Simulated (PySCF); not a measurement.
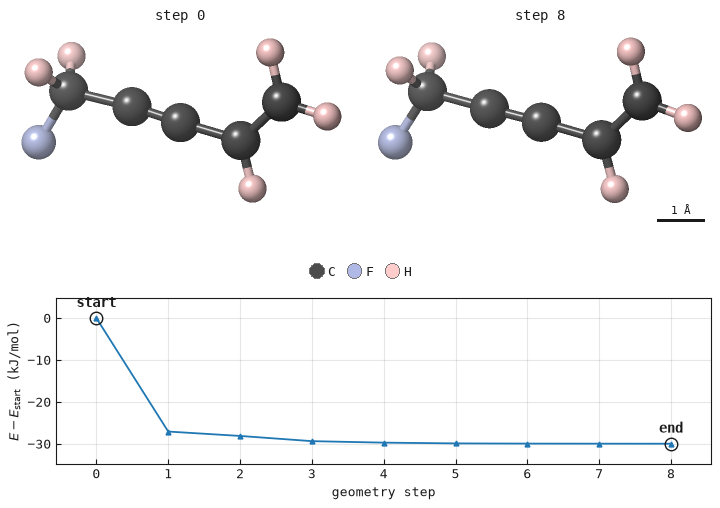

First and last geometry of a relaxation of C5H5F, with the history of the run. Style: ball-and-stick. Shown at a tilt.

The start comes from GFN2-xTB. Its atoms were then displaced at random by about 0.01 Å.

These are results of PBE0-D3(BJ)/def2-SVP geometry optimisation, gas phase in PySCF 2.14.0, density-fitted response routines, not measurements. 

Read the history and describe the run.

Answer. It converged. The energy falls by 30.0 kJ/mol in 8 geometry steps. The atom that moves furthest after the best rigid fit is a C atom (0.078 Å). By element the largest moves are C 0.078 Å, F 0.076 Å, H 0.056 Å. Some distances before and after: C–C 1.152 → 1.215 Å, C–H 1.064 → 1.097 Å, C–C 1.482 → 1.455 Å, C–H 1.116 → 1.105 Å. Bond angles that change, for instance: C–C–C 175.8° → 179.3°, C–C–H 123.5° → 120.7°.

| step | E − E(0), kJ/mol |
| --- | --- |
| 0 | 0.00 |
| 1 | -27.05 |
| 2 | -28.10 |
| 3 | -29.34 |
| 4 | -29.70 |
| 5 | -29.88 |
| 6 | -29.93 |
| 7 | -29.94 |
| 8 | -29.96 |

The PBE0-D3(BJ)/def2-SVP geometry optimisation behind this (11 atoms in its input) took 32 s of wall time on one thread of Arm Neoverse V1, with a peak memory of 0.43 GiB. The host was shared with other jobs, which can slow a run.
